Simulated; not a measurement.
## Run report: MgH$_{12}$Cl$_{2}$O$_{6}$, molecular dynamics (part 1 of 3)

System: MgH$_{12}$Cl$_{2}$O$_{6}$ (disordered cell, 21 atoms in the cell).
Method: DFT PBE-D3(BJ), scalar-relativistic, plane waves, PAW, no spin polarisation.

It belongs to a series of runs on one base structure; here: dynamics from the last frame of the run before. Figures and captions count atoms from 1; the log counts them from 0 in places.

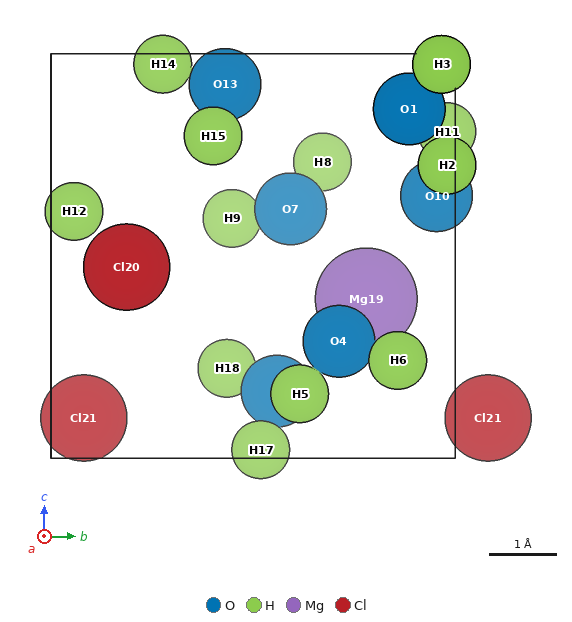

The structure as given in the input (spheres-only view of the cell of the calculation, along the a axis; bonded neighbours outside the cell are drawn too; atoms are numbered from 1 in the order of the input).

## Input file
```yaml
accuracy: low
crystal:
  lattice:
    - [6.049589, 0.0, 0.0]
    - [0.0, 6.049589, 0.0]
    - [0.0, 0.0, 6.049589]
  atoms:
    - { symbol: O, position: [0.87521844, 0.88636726, 0.86379121] }
    - { symbol: H, position: [0.87402883, 0.97977092, 0.72431806] }
    - { symbol: H, position: [0.97210876, 0.96610901, 0.9739777] }
    - { symbol: O, position: [0.61648541, 0.7125329, 0.28893427] }
    - { symbol: H, position: [0.63164917, 0.61519614, 0.15904967] }
    - { symbol: H, position: [0.6844426, 0.85782875, 0.2416301] }
    - { symbol: O, position: [0.11172465, 0.59288168, 0.6164436] }
    - { symbol: H, position: [0.00905983, 0.67153217, 0.73264491] }
    - { symbol: H, position: [0.03713909, 0.44778723, 0.59293821] }
    - { symbol: O, position: [0.40490655, -0.04622214, 0.64908275] }
    - { symbol: H, position: [0.33843582, -0.02058601, 0.80771707] }
    - { symbol: H, position: [0.52504775, 0.05674602, 0.61029941] }
    - { symbol: O, position: [0.5858057, 0.43053341, -0.07572119] }
    - { symbol: H, position: [0.54605984, 0.27640976, -0.02559514] }
    - { symbol: H, position: [0.68114808, 0.4010823, -0.20297826] }
    - { symbol: O, position: [0.16670717, 0.55919676, 0.16560709] }
    - { symbol: H, position: [0.24051896, 0.51888303, 0.02061587] }
    - { symbol: H, position: [0.09379933, 0.4351382, 0.2220124] }
    - { symbol: Mg, position: [0.29908387, 0.77989842, 0.3936908] }
    - { symbol: Cl, position: [0.82791708, 0.18719994, 0.47252744] }
    - { symbol: Cl, position: [0.26405017, 0.08138743, 1.09916799] }
basis:
  ecutwfc: 420.0
kpoints:
  mp_grid: { grid: [1, 1, 1] }
hamiltonian:
  xc: pbe
  dispersion: d3bj
scf:
  occupations: { method: fermi_dirac, width: 0.05 }
  lower_state_search: "off"
md:
  timestep: 0.5
  n_steps: 400
  ensemble: nvt_langevin
  temperature: 250.0
  initial_velocities: maxwell_boltzmann
  seed: 523651
  friction: 0.02
```

Hardware: 1 thread of Arm Neoverse V2, 24 GiB of memory available, shared host.

Run as:
```bash
dft run input.yaml --threads 1 --pin off --max-ram 3072MiB --backend cpu --events-out ev --progress --plain --runs-dir out
```

## The program's output
```
Warning: md: disabling space-group detection — thermal motion breaks the input geometry's symmetry, so no spatial operation reduces the k-mesh or symmetrises the density; time reversal is kept, so that k and −k are solved as one point where they differ and the mesh holds both, and exact exchange and, on two spinor components, a DFT+U term hold to it where the run has them: on two components no moment then forms, and a state that bears one, which a typed moment (crystal.atoms[].spin; refused beside efield: under a hybrid functional) reaches, can lie lower, under hf by electronvolts; crystal.symmetry.detect: false (a key that needs symmetry detection or time reversal refuses this as the deck is read) with time_reversal: false beside it drops time reversal too
Engine: dft, aarch64-unknown-linux-gnu
Pseudopotentials: kind: paw
Pseudopotential: O, paw, valence charge 6, recommended cutoff 420 eV (normal), O.paw
Pseudopotential: H, paw, valence charge 1, recommended cutoff 420 eV (normal), H.paw
Pseudopotential: Mg, paw, valence charge 10, recommended cutoff 420 eV (normal), Mg.paw
Pseudopotential: Cl, paw, valence charge 7, recommended cutoff 420 eV (normal), Cl.paw
Functional definition: PBE
  parameter kappa = 0.804
  parameter beta = 0.06672455060314922
  exchange = pbe_x(kappa = kappa, mu = beta*pi^2/3)
  correlation = pbe_c(beta = beta)
Crystal: 21 atoms, lattice volume = 221.400 Å³
Basis set: ecut = 420 eV, 4385 PW (Γ), exchange–correlation on 90×90×90 points (8 copies of the dense FFT grid, shifted against one another)
Bands: 57, of which v1, the nominal top of the filled ones, is band 36 counted from 1 (35 counted from 0)
Symmetry: 1 space group operations
k-points: 1
Non-local potential: O, projectors of the file, l = 0: 2, l = 1: 2, l = 2: 1
Non-local potential: H, projectors of the file, l = 0: 2, l = 1: 1
Non-local potential: Mg, projectors of the file, l = 0: 3, l = 1: 2, l = 2: 1
Non-local potential: Cl, projectors of the file, l = 0: 2, l = 1: 2, l = 2: 2
PAW form: soft (Blöchl's): semilocal exchange-correlation on the pseudo side does not see the compensation charge
PAW one-centre angular grid: O, 110 points (default); XC on 64 Gauss nodes
PAW one-centre angular grid: H, 110 points (default); XC on 64 Gauss nodes
PAW one-centre angular grid: Mg, 110 points (default); XC on 64 Gauss nodes
PAW one-centre angular grid: Cl, 110 points (default); XC on 64 Gauss nodes
Initial density: superposition of atomic densities (neutral atoms: chi_scale 0, normalization atom), corrected by the library's trained network
Initial wavefunctions: pseudopotential atomic-orbital guess
Functional: x = pbe(κ = 0.804, μ = 0.2195149727645171), c = pbe(β = 0.06672455060314922)
SCF iter   1: F=—  HF=-7687.060964 eV  |F-HF|=—  |Δ(HF+E_count)|=         —  Δρ=3.97e-3  dr2=3.48e-2  ethr=1.77e-3  ⟨swp⟩=5.0  Hψ=240  notcnv=0  defer=12
preconditioner: auto → Resta (q_TF=auto, 2.262 Å⁻¹)  ε∞=2.5  [insulator: Δε(μ)=4.733 eV  Ē_g=16.567 eV  σ=0.050 eV  W_gap=1.00  n_scr=32 (ndim 8)  ℏωp=20.0 eV  f_vac=0.142  D(μ)=0.00/eV (n_scr^D=0)  ε∞_Penn≈2.5]
SCF iter   2: F=—  HF=-7687.048527 eV  |F-HF|=—  |Δ(HF+E_count)|=   1.24e-2  Δρ=1.71e-3  dr2=4.24e-3  ethr=4.83e-5  ⟨swp⟩=2.0  Hψ=105  notcnv=0  defer=14
SCF iter   3: F=—  HF=-7687.046783 eV  |F-HF|=—  |Δ(HF+E_count)|=   1.74e-3  Δρ=6.19e-4  dr2=7.71e-4  ethr=5.88e-6  ⟨swp⟩=2.0  Hψ=63  notcnv=0  defer=14
SCF iter   4: F=—  HF=-7687.046753 eV  |F-HF|=—  |Δ(HF+E_count)|=   2.98e-5  Δρ=2.13e-4  dr2=8.66e-5  ethr=1.07e-6  ⟨swp⟩=2.0  Hψ=67  notcnv=0  defer=14
SCF iter   5: F=—  HF=-7687.046786 eV  |F-HF|=—  |Δ(HF+E_count)|=   3.30e-5  Δρ=6.93e-5  dr2=8.22e-6  ethr=1.20e-7  ⟨swp⟩=2.0  Hψ=72  notcnv=0  defer=14
SCF iter   6: F=—  HF=-7687.046796 eV  |F-HF|=—  |Δ(HF+E_count)|=   1.01e-5  Δρ=3.33e-5  dr2=1.88e-6  ethr=1.14e-8  ⟨swp⟩=2.0  Hψ=75  notcnv=0  defer=14
SCF iter   7: F=—  HF=-7687.046796 eV  |F-HF|=—  |Δ(HF+E_count)|=   2.99e-8  Δρ=7.54e-6  dr2=1.12e-7  ethr=2.61e-9  ⟨swp⟩=2.0  Hψ=75  notcnv=0  defer=14
SCF iter   8: F=-7687.046796 eV  HF=-7687.046796 eV  |F-HF|=4.78e-9  |Δ(HF+E_count)|=   9.92e-8  Δρ=2.28e-6  dr2=1.02e-8  ethr=2.92e-11  ⟨swp⟩=5.0  Hψ=185  notcnv=0
SCF 1 converged in 8 iterations: F = -7687.046796 eV  dr2 = 1.02e-8
  greatest PAW one-centre occupation: 1.000 electrons in one spin orbital (limit 2), on the Mg atom at site 18 (counted from 0), in its partial waves of l = 0
md step     0: t =     0.00 fs  T =   238.1 K  F+E_penalty+E_count = -7687.04679620 eV  E_kin = 0.646300 eV  (8 SCF iters)
Initial density: handed on by an earlier stage of this run
Initial wavefunctions: those handed on with the density
iter 1 solved again at ethr=3.34e-6 eV; its pass at ethr=3.10e-3 eV (dr2=2.41e-3 eV) is discarded
SCF iter   1: F=—  HF=-7687.030406 eV  |F-HF|=—  |Δ(HF+E_count)|=         —  Δρ=1.86e-3  dr2=3.16e-3  ethr=3.34e-6  ⟨swp⟩=3.0  Hψ=251  notcnv=0
preconditioner: auto → Resta (q_TF=auto, 2.262 Å⁻¹)  ε∞=2.5  [insulator: Δε(μ)=4.700 eV  Ē_g=16.554 eV  σ=0.050 eV  W_gap=1.00  n_scr=32 (ndim 8)  ℏωp=20.0 eV  f_vac=0.143  D(μ)=0.00/eV (n_scr^D=0)  ε∞_Penn≈2.5]
SCF iter   2: F=—  HF=-7687.029990 eV  |F-HF|=—  |Δ(HF+E_count)|=   4.16e-4  Δρ=8.65e-4  dr2=5.97e-4  ethr=3.34e-6  ⟨swp⟩=2.0  Hψ=79  notcnv=0
SCF iter   3: F=—  HF=-7687.030014 eV  |F-HF|=—  |Δ(HF+E_count)|=   2.45e-5  Δρ=3.11e-4  dr2=1.19e-4  ethr=8.30e-7  ⟨swp⟩=2.0  Hψ=83  notcnv=0
SCF iter   4: F=—  HF=-7687.030008 eV  |F-HF|=—  |Δ(HF+E_count)|=   6.55e-6  Δρ=5.03e-5  dr2=5.76e-6  ethr=1.66e-7  ⟨swp⟩=2.0  Hψ=87  notcnv=0
SCF iter   5: F=—  HF=-7687.030025 eV  |F-HF|=—  |Δ(HF+E_count)|=   1.77e-5  Δρ=2.19e-5  dr2=9.12e-7  ethr=8.00e-9  ⟨swp⟩=2.0  Hψ=80  notcnv=0
SCF iter   6: F=—  HF=-7687.030026 eV  |F-HF|=—  |Δ(HF+E_count)|=   7.73e-8  Δρ=8.83e-6  dr2=1.39e-7  ethr=1.27e-9  ⟨swp⟩=2.0  Hψ=83  notcnv=0
SCF iter   7: F=-7687.030026 eV  HF=-7687.030026 eV  |F-HF|=4.67e-9  |Δ(HF+E_count)|=   3.66e-8  Δρ=1.85e-6  dr2=7.27e-9  ethr=2.92e-11  ⟨swp⟩=4.0  Hψ=207  notcnv=0
SCF 2 converged in 7 iterations: F = -7687.030026 eV  dr2 = 7.27e-9
md step     1: t =     0.50 fs  T =   223.2 K  F+E_penalty+E_count = -7687.03002560 eV  E_kin = 0.605937 eV  (7 SCF iters)
[... from here on the SCF iterations and repeated set-up lines of each step are left out, up to the last step ...]
md step     2: t =     1.00 fs  T =   235.0 K  F+E_penalty+E_count = -7687.03899298 eV  E_kin = 0.637888 eV  (7 SCF iters)
md step     3: t =     1.50 fs  T =   252.6 K  F+E_penalty+E_count = -7687.06710258 eV  E_kin = 0.685570 eV  (7 SCF iters)
md step     4: t =     2.00 fs  T =   258.3 K  F+E_penalty+E_count = -7687.09711801 eV  E_kin = 0.701044 eV  (7 SCF iters)
md step     5: t =     2.50 fs  T =   275.7 K  F+E_penalty+E_count = -7687.11898197 eV  E_kin = 0.748476 eV  (6 SCF iters)
md step     6: t =     3.00 fs  T =   291.2 K  F+E_penalty+E_count = -7687.12628075 eV  E_kin = 0.790560 eV  (5 SCF iters)
md step     7: t =     3.50 fs  T =   290.7 K  F+E_penalty+E_count = -7687.11804407 eV  E_kin = 0.789201 eV  (5 SCF iters)
md step     8: t =     4.00 fs  T =   282.4 K  F+E_penalty+E_count = -7687.09830450 eV  E_kin = 0.766539 eV  (5 SCF iters)
md step     9: t =     4.50 fs  T =   284.8 K  F+E_penalty+E_count = -7687.08233052 eV  E_kin = 0.773033 eV  (6 SCF iters)
md step    10: t =     5.00 fs  T =   287.5 K  F+E_penalty+E_count = -7687.09284816 eV  E_kin = 0.780323 eV  (7 SCF iters)
md step    11: t =     5.50 fs  T =   295.2 K  F+E_penalty+E_count = -7687.13135188 eV  E_kin = 0.801359 eV  (6 SCF iters)
md step    12: t =     6.00 fs  T =   340.5 K  F+E_penalty+E_count = -7687.18338895 eV  E_kin = 0.924209 eV  (6 SCF iters)
md step    13: t =     6.50 fs  T =   357.3 K  F+E_penalty+E_count = -7687.21945498 eV  E_kin = 0.969800 eV  (5 SCF iters)
md step    14: t =     7.00 fs  T =   369.6 K  F+E_penalty+E_count = -7687.21958785 eV  E_kin = 1.003344 eV  (6 SCF iters)
md step    15: t =     7.50 fs  T =   353.1 K  F+E_penalty+E_count = -7687.18245446 eV  E_kin = 0.958564 eV  (6 SCF iters)
md step    16: t =     8.00 fs  T =   339.7 K  F+E_penalty+E_count = -7687.12376494 eV  E_kin = 0.922078 eV  (6 SCF iters)
md step    17: t =     8.50 fs  T =   318.6 K  F+E_penalty+E_count = -7687.06061960 eV  E_kin = 0.864918 eV  (5 SCF iters)
md step    18: t =     9.00 fs  T =   291.3 K  F+E_penalty+E_count = -7687.01180714 eV  E_kin = 0.790680 eV  (5 SCF iters)
md step    19: t =     9.50 fs  T =   281.5 K  F+E_penalty+E_count = -7686.99227139 eV  E_kin = 0.764101 eV  (6 SCF iters)
md step    20: t =    10.00 fs  T =   276.5 K  F+E_penalty+E_count = -7687.00227863 eV  E_kin = 0.750667 eV  (7 SCF iters)
md step    21: t =    10.50 fs  T =   293.6 K  F+E_penalty+E_count = -7687.03248095 eV  E_kin = 0.796912 eV  (6 SCF iters)
md step    22: t =    11.00 fs  T =   297.6 K  F+E_penalty+E_count = -7687.06825626 eV  E_kin = 0.807771 eV  (6 SCF iters)
md step    23: t =    11.50 fs  T =   305.1 K  F+E_penalty+E_count = -7687.09136026 eV  E_kin = 0.828265 eV  (5 SCF iters)
md step    24: t =    12.00 fs  T =   298.3 K  F+E_penalty+E_count = -7687.09012120 eV  E_kin = 0.809836 eV  (5 SCF iters)
md step    25: t =    12.50 fs  T =   285.8 K  F+E_penalty+E_count = -7687.05658589 eV  E_kin = 0.775868 eV  (5 SCF iters)
md step    26: t =    13.00 fs  T =   255.9 K  F+E_penalty+E_count = -7686.99925989 eV  E_kin = 0.694605 eV  (5 SCF iters)
md step    27: t =    13.50 fs  T =   243.4 K  F+E_penalty+E_count = -7686.94528551 eV  E_kin = 0.660816 eV  (6 SCF iters)
md step    28: t =    14.00 fs  T =   229.2 K  F+E_penalty+E_count = -7686.91943463 eV  E_kin = 0.622198 eV  (6 SCF iters)
md step    29: t =    14.50 fs  T =   235.8 K  F+E_penalty+E_count = -7686.93848612 eV  E_kin = 0.640100 eV  (5 SCF iters)
md step    30: t =    15.00 fs  T =   255.5 K  F+E_penalty+E_count = -7686.98981521 eV  E_kin = 0.693666 eV  (7 SCF iters)
md step    31: t =    15.50 fs  T =   278.2 K  F+E_penalty+E_count = -7687.03897456 eV  E_kin = 0.755130 eV  (5 SCF iters)
md step    32: t =    16.00 fs  T =   256.5 K  F+E_penalty+E_count = -7687.06552440 eV  E_kin = 0.696188 eV  (5 SCF iters)
md step    33: t =    16.50 fs  T =   254.9 K  F+E_penalty+E_count = -7687.06506226 eV  E_kin = 0.691902 eV  (5 SCF iters)
md step    34: t =    17.00 fs  T =   250.9 K  F+E_penalty+E_count = -7687.03881682 eV  E_kin = 0.681145 eV  (5 SCF iters)
md step    35: t =    17.50 fs  T =   236.2 K  F+E_penalty+E_count = -7686.99857175 eV  E_kin = 0.641281 eV  (6 SCF iters)
md step    36: t =    18.00 fs  T =   229.9 K  F+E_penalty+E_count = -7686.96317211 eV  E_kin = 0.624000 eV  (5 SCF iters)
md step    37: t =    18.50 fs  T =   229.1 K  F+E_penalty+E_count = -7686.94644110 eV  E_kin = 0.621764 eV  (6 SCF iters)
md step    38: t =    19.00 fs  T =   218.8 K  F+E_penalty+E_count = -7686.95002724 eV  E_kin = 0.593830 eV  (6 SCF iters)
md step    39: t =    19.50 fs  T =   232.6 K  F+E_penalty+E_count = -7686.96635623 eV  E_kin = 0.631291 eV  (5 SCF iters)
md step    40: t =    20.00 fs  T =   246.3 K  F+E_penalty+E_count = -7686.99269626 eV  E_kin = 0.668645 eV  (7 SCF iters)
md step    41: t =    20.50 fs  T =   253.8 K  F+E_penalty+E_count = -7687.02161397 eV  E_kin = 0.688848 eV  (6 SCF iters)
md step    42: t =    21.00 fs  T =   264.7 K  F+E_penalty+E_count = -7687.04156126 eV  E_kin = 0.718590 eV  (6 SCF iters)
md step    43: t =    21.50 fs  T =   265.7 K  F+E_penalty+E_count = -7687.04402018 eV  E_kin = 0.721260 eV  (6 SCF iters)
md step    44: t =    22.00 fs  T =   252.5 K  F+E_penalty+E_count = -7687.02603982 eV  E_kin = 0.685361 eV  (5 SCF iters)
md step    45: t =    22.50 fs  T =   236.6 K  F+E_penalty+E_count = -7686.99127044 eV  E_kin = 0.642121 eV  (6 SCF iters)
md step    46: t =    23.00 fs  T =   221.8 K  F+E_penalty+E_count = -7686.95301872 eV  E_kin = 0.602011 eV  (6 SCF iters)
md step    47: t =    23.50 fs  T =   214.5 K  F+E_penalty+E_count = -7686.92538875 eV  E_kin = 0.582234 eV  (5 SCF iters)
md step    48: t =    24.00 fs  T =   214.1 K  F+E_penalty+E_count = -7686.92366527 eV  E_kin = 0.581260 eV  (6 SCF iters)
md step    49: t =    24.50 fs  T =   224.1 K  F+E_penalty+E_count = -7686.95675410 eV  E_kin = 0.608398 eV  (5 SCF iters)
md step    50: t =    25.00 fs  T =   244.1 K  F+E_penalty+E_count = -7687.01685160 eV  E_kin = 0.662563 eV  (7 SCF iters)
md step    51: t =    25.50 fs  T =   269.3 K  F+E_penalty+E_count = -7687.08099519 eV  E_kin = 0.731029 eV  (5 SCF iters)
md step    52: t =    26.00 fs  T =   293.5 K  F+E_penalty+E_count = -7687.12421298 eV  E_kin = 0.796714 eV  (6 SCF iters)
md step    53: t =    26.50 fs  T =   298.8 K  F+E_penalty+E_count = -7687.13256648 eV  E_kin = 0.811025 eV  (6 SCF iters)
md step    54: t =    27.00 fs  T =   292.0 K  F+E_penalty+E_count = -7687.10225919 eV  E_kin = 0.792574 eV  (5 SCF iters)
md step    55: t =    27.50 fs  T =   263.1 K  F+E_penalty+E_count = -7687.04930362 eV  E_kin = 0.714272 eV  (5 SCF iters)
md step    56: t =    28.00 fs  T =   253.4 K  F+E_penalty+E_count = -7687.00048141 eV  E_kin = 0.687787 eV  (6 SCF iters)
md step    57: t =    28.50 fs  T =   245.4 K  F+E_penalty+E_count = -7686.97257631 eV  E_kin = 0.666133 eV  (5 SCF iters)
md step    58: t =    29.00 fs  T =   249.7 K  F+E_penalty+E_count = -7686.97384945 eV  E_kin = 0.677794 eV  (6 SCF iters)
md step    59: t =    29.50 fs  T =   243.3 K  F+E_penalty+E_count = -7686.99926482 eV  E_kin = 0.660427 eV  (5 SCF iters)
md step    60: t =    30.00 fs  T =   261.6 K  F+E_penalty+E_count = -7687.02927579 eV  E_kin = 0.710181 eV  (7 SCF iters)
md step    61: t =    30.50 fs  T =   258.1 K  F+E_penalty+E_count = -7687.04738680 eV  E_kin = 0.700516 eV  (5 SCF iters)
md step    62: t =    31.00 fs  T =   263.7 K  F+E_penalty+E_count = -7687.04660646 eV  E_kin = 0.715899 eV  (6 SCF iters)
md step    63: t =    31.50 fs  T =   257.4 K  F+E_penalty+E_count = -7687.02921262 eV  E_kin = 0.698800 eV  (6 SCF iters)
md step    64: t =    32.00 fs  T =   234.1 K  F+E_penalty+E_count = -7687.00193814 eV  E_kin = 0.635472 eV  (5 SCF iters)
md step    65: t =    32.50 fs  T =   222.1 K  F+E_penalty+E_count = -7686.97558530 eV  E_kin = 0.602923 eV  (5 SCF iters)
md step    66: t =    33.00 fs  T =   228.7 K  F+E_penalty+E_count = -7686.95880017 eV  E_kin = 0.620798 eV  (6 SCF iters)
md step    67: t =    33.50 fs  T =   245.4 K  F+E_penalty+E_count = -7686.95798699 eV  E_kin = 0.666010 eV  (6 SCF iters)
md step    68: t =    34.00 fs  T =   253.8 K  F+E_penalty+E_count = -7686.96517523 eV  E_kin = 0.688960 eV  (6 SCF iters)
md step    69: t =    34.50 fs  T =   262.8 K  F+E_penalty+E_count = -7686.97646055 eV  E_kin = 0.713261 eV  (5 SCF iters)
md step    70: t =    35.00 fs  T =   286.1 K  F+E_penalty+E_count = -7687.00439941 eV  E_kin = 0.776667 eV  (7 SCF iters)
md step    71: t =    35.50 fs  T =   310.2 K  F+E_penalty+E_count = -7687.04458049 eV  E_kin = 0.842089 eV  (5 SCF iters)
md step    72: t =    36.00 fs  T =   314.4 K  F+E_penalty+E_count = -7687.07890472 eV  E_kin = 0.853543 eV  (5 SCF iters)
md step    73: t =    36.50 fs  T =   326.6 K  F+E_penalty+E_count = -7687.10121435 eV  E_kin = 0.886454 eV  (6 SCF iters)
md step    74: t =    37.00 fs  T =   348.2 K  F+E_penalty+E_count = -7687.10420039 eV  E_kin = 0.945150 eV  (5 SCF iters)
md step    75: t =    37.50 fs  T =   347.4 K  F+E_penalty+E_count = -7687.08301850 eV  E_kin = 0.943087 eV  (5 SCF iters)
md step    76: t =    38.00 fs  T =   339.9 K  F+E_penalty+E_count = -7687.05317907 eV  E_kin = 0.922780 eV  (5 SCF iters)
md step    77: t =    38.50 fs  T =   339.5 K  F+E_penalty+E_count = -7687.02993451 eV  E_kin = 0.921470 eV  (6 SCF iters)
md step   399: t =   199.50 fs  T =   295.6 K  F+E_penalty+E_count = -7687.39264624 eV  E_kin = 0.802430 eV  (6 SCF iters)
iter 1 solved again at ethr=5.63e-6 eV; its pass at ethr=3.10e-3 eV (dr2=4.05e-3 eV) is discarded
SCF iter   1: F=—  HF=-7687.391537 eV  |F-HF|=—  |Δ(HF+E_count)|=         —  Δρ=2.34e-3  dr2=4.44e-3  ethr=5.63e-6  ⟨swp⟩=4.0  Hψ=272  notcnv=0
preconditioner: auto → Resta (q_TF=auto, 2.262 Å⁻¹)  ε∞=2.4  [insulator: Δε(μ)=4.680 eV  Ē_g=16.798 eV  σ=0.050 eV  W_gap=1.00  n_scr=32 (ndim 8)  ℏωp=20.0 eV  f_vac=0.146  D(μ)=0.00/eV (n_scr^D=0)  ε∞_Penn≈2.4]
SCF iter   2: F=—  HF=-7687.391149 eV  |F-HF|=—  |Δ(HF+E_count)|=   3.88e-4  Δρ=1.11e-3  dr2=8.56e-4  ethr=5.63e-6  ⟨swp⟩=2.0  Hψ=75  notcnv=0
SCF iter   3: F=—  HF=-7687.391255 eV  |F-HF|=—  |Δ(HF+E_count)|=   1.06e-4  Δρ=3.71e-4  dr2=1.67e-4  ethr=1.19e-6  ⟨swp⟩=2.0  Hψ=76  notcnv=0
SCF iter   4: F=—  HF=-7687.391243 eV  |F-HF|=—  |Δ(HF+E_count)|=   1.17e-5  Δρ=6.02e-5  dr2=7.82e-6  ethr=2.32e-7  ⟨swp⟩=2.0  Hψ=83  notcnv=0
SCF iter   5: F=—  HF=-7687.391242 eV  |F-HF|=—  |Δ(HF+E_count)|=   1.28e-6  Δρ=2.59e-5  dr2=1.21e-6  ethr=1.09e-8  ⟨swp⟩=2.0  Hψ=80  notcnv=0
SCF iter   6: F=—  HF=-7687.391242 eV  |F-HF|=—  |Δ(HF+E_count)|=   1.80e-7  Δρ=9.63e-6  dr2=1.60e-7  ethr=1.68e-9  ⟨swp⟩=2.0  Hψ=87  notcnv=0
SCF iter   7: F=-7687.391242 eV  HF=-7687.391242 eV  |F-HF|=8.94e-9  |Δ(HF+E_count)|=   6.20e-8  Δρ=1.65e-6  dr2=6.70e-9  ethr=2.92e-11  ⟨swp⟩=3.0  Hψ=210  notcnv=0
SCF 401 converged in 7 iterations: F = -7687.391242 eV  dr2 = 6.70e-9
md step   400: t =   200.00 fs  T =   290.3 K  F+E_penalty+E_count = -7687.39124193 eV  E_kin = 0.788118 eV  (7 SCF iters)
```

Timing: the PBE-D3(BJ) dynamics run behind this (21 atoms in its input) needed 7.3 min on one thread of Arm Neoverse V2. The machine was shared with other jobs. The program was a development build.
